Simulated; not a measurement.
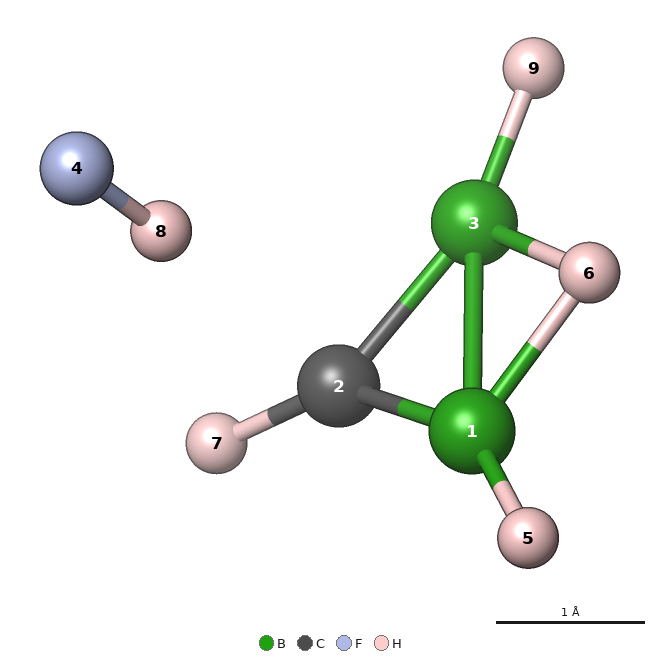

Numbered structure. The geometry was computed by an optimisation with PBE0-D4/def2-TZVP. No frequency run is at hand to confirm it as a minimum.

Which atoms are bonded, and how long are the bonds?

| bond | length (Å) |
| --- | --- |
| B1–C2 | 1.437 |
| B1–B3 | 1.716 |
| B1–H5 | 1.184 |
| B1–H6 | 1.333 |
| C2–B3 | 1.437 |
| C2–H7 | 1.074 |
| B3–H6 | 1.333 |
| B3–H9 | 1.184 |
| F4–H8 | 0.930 |

A run of the PBE0-D4/def2-TZVP calculation behind this (9 atoms in its input) took 26 s of wall time on 2 threads of Arm Neoverse V2. The host was shared with other jobs. The program was a development build.
